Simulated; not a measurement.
# Electrostatic potential of four layers of MgO(111)

A slab of four layers of MgO(111) between vacuum on both sides (PBE, 12 × 12 k-points in the plane). The curve is the electrostatic potential energy of an electron, averaged over planes parallel to the surface; zero is the Fermi level.

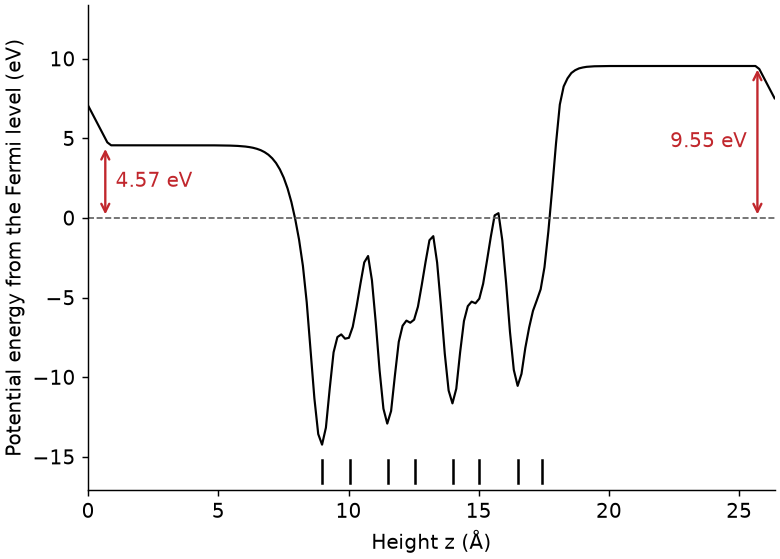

Away from the slab the potential is flat, and its height above the Fermi level is the work function: 9.55 eV on the upper face and 4.57 eV on the lower one. The difference of 4.98 eV is the step that the slab's dipole makes between its two sides. The kink at the cell's edge is the counter-step of the dipole correction. The ticks at the foot mark the eight atomic layers, 8.5 Å from the first to the last. Near the atoms the curve depends on how their cores are smoothed; only its flat parts count here.

Unless a measurement is named, the values are calculated.

Measured cost: 12 s on 4 threads of Arm Neoverse V1, shared host (SCF and DOS, PBE, MgO, 8 atoms, k-mesh 12×12×1, cutoff 420 eV).
